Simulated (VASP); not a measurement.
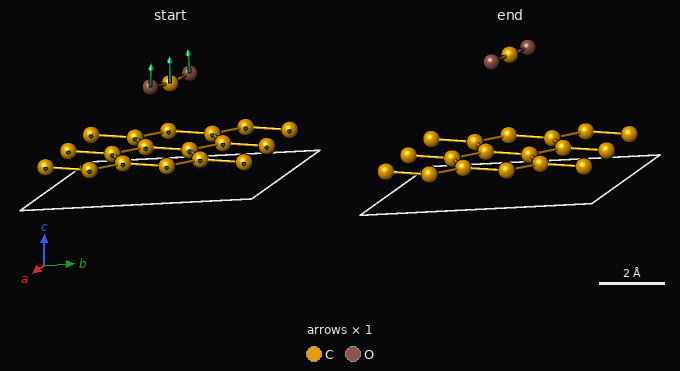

The structure of a slab of composition C19O2 before (left) and after (right) a relaxation, at one scale. The green arrows give the displacements, at their true length.

A ball-and-stick model of the cell of the calculation, outlined in the plane, without the vacuum (origin shifted), seen slightly off an axis.

The run lets the atoms move in a fixed cell.

These are results of Kohn-Sham DFT of a periodic cell, PBEsol, VASP PAW PBE potentials, recommended (VASP), not measurements.

Input file:
```
PREC = Accurate ; ENCUT = 520
EDIFF = 1E-7 ; ISMEAR = -1
SIGMA = 0.02 ; LREAL = Auto
LASPH = T ; NELM = 100
ALGO = Fast ; ISIF = 2
LWAVE = F ; LCHARG = F
GGA = PS ; IBRION = 2
NSW = 80 ; EDIFFG = -0.03
```

Run as
```bash
cat potpaw_PBE.64/C/POTCAR potpaw_PBE.64/O/POTCAR > POTCAR
mpirun -np 1 vasp_std > vasp.out
```

Summarise the run.

Answer. The relaxation stopped without meeting its thresholds, so the last structure isn't shown to be converged. The energy falls by 1.505 eV per cell of the calculation in 79 geometry steps. The largest force component goes from 2 to 0.31 eV/Å. The largest move relative to the layer's centre is that of a C atom, 0.91 Å along the normal (+c). Largest moves by element: C 0.91 Å, O 0.82 Å. The lattice vectors keep their values. Near-neighbour distances that change, for instance: C–C 1.424 → 1.435 Å, C–C 1.424 → 1.414 Å. Bond angles that change, for instance: O–C–O 170.2° → 179.9°. It ran on 1 thread of Intel(R) Xeon(R) 6975P-C (Granite Rapids), with other jobs on the host.

Timing: the PBEsol relaxation behind this (21 atoms in its input) lasted 86 min of wall time on one MPI rank of Intel Xeon 6975P-C (Granite Rapids). The machine was shared, so the time is rough.
